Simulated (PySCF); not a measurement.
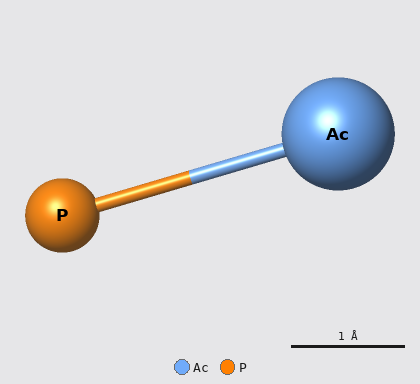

A diatomic species, drawn at its CCSD(T)/ANO-RCC-VDZP bond length. The species is neutral and a spin singlet. Program: PySCF 2.14.0; spin-free X2C-1e, Gaussian nucleus.

Give the equilibrium distance, the harmonic wavenumber and the dissociation energy to ground-configuration atoms with CAM-B3LYP/ANO-RCC-VDZP; CCSD(T)/ANO-RCC-VDZP; HF/ANO-RCC-VDZP; MN15/ANO-RCC-VDZP; MP2/ANO-RCC-VDZP; PBE/ANO-RCC-VDZP; PBE0/ANO-RCC-VDZP; SCS-MP2/ANO-RCC-VDZP; r2SCAN/ANO-RCC-VDZP.

The species is AcP.

| level | r_e (Å) | ω_e (cm⁻¹) | D_e (eV) |
| --- | --- | --- | --- |
| CAM-B3LYP/ANO-RCC-VDZP | 2.524 | 406 | 2.48 |
| CCSD(T)/ANO-RCC-VDZP | 2.588 | 369 | 2.43 |
| HF/ANO-RCC-VDZP | 2.533 | 407 | 0.06 |
| MN15/ANO-RCC-VDZP | 2.526 | 385 | 2.34 |
| MP2/ANO-RCC-VDZP | 2.588 | 413 | 2.94 |
| PBE/ANO-RCC-VDZP | 2.550 | 385 | 3.32 |
| PBE0/ANO-RCC-VDZP | 2.521 | 406 | 2.94 |
| SCS-MP2/ANO-RCC-VDZP | 2.592 | 406 | 2.77 |
| r2SCAN/ANO-RCC-VDZP | 2.531 | 400 | 3.05 |

The run warned: the curve is not smooth near the minimum.
